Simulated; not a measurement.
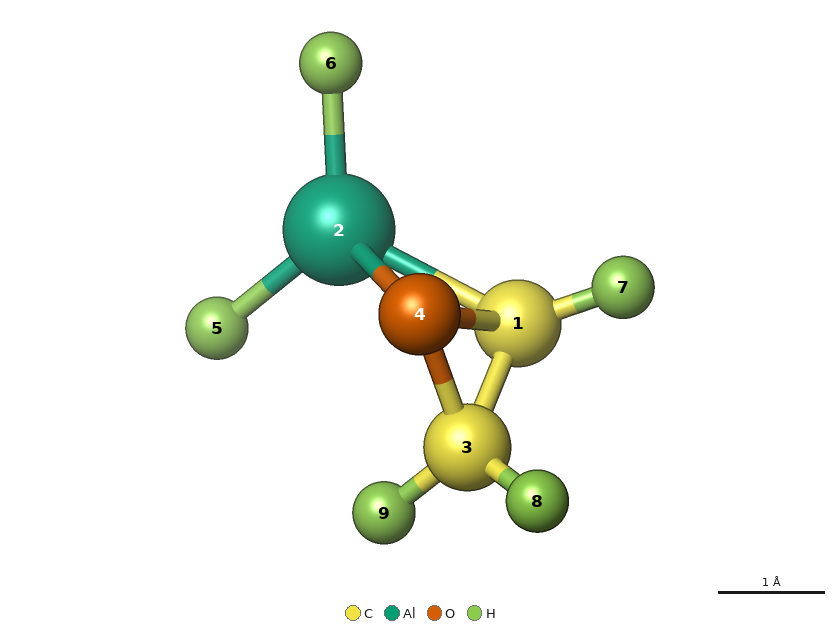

Orthographic view with a scale bar. Computed geometry: PBE0-D4/def2-TZVP optimisation. No frequency run is at hand to confirm it as a minimum.

Give an XYZ file in the frame of the picture: x to the right, y up, z towards the viewer, origin at the mean of the atomic positions.

```xyz
9
C2H5AlO
C    0.87   0.10  -0.27
Al  -0.83   0.99  -0.64
C    0.39  -1.07   0.46
O   -0.06   0.19   0.98
H   -1.98   0.06  -1.19
H   -0.90   2.57  -0.53
H    1.87   0.44  -0.01
H    1.05  -1.58   1.15
H   -0.40  -1.69   0.04
```

The PBE0-D4/def2-TZVP run behind this (9 atoms in its input) took 23 s on 2 threads of Intel Xeon Platinum 8488C. The host was shared, and the program was a development build.
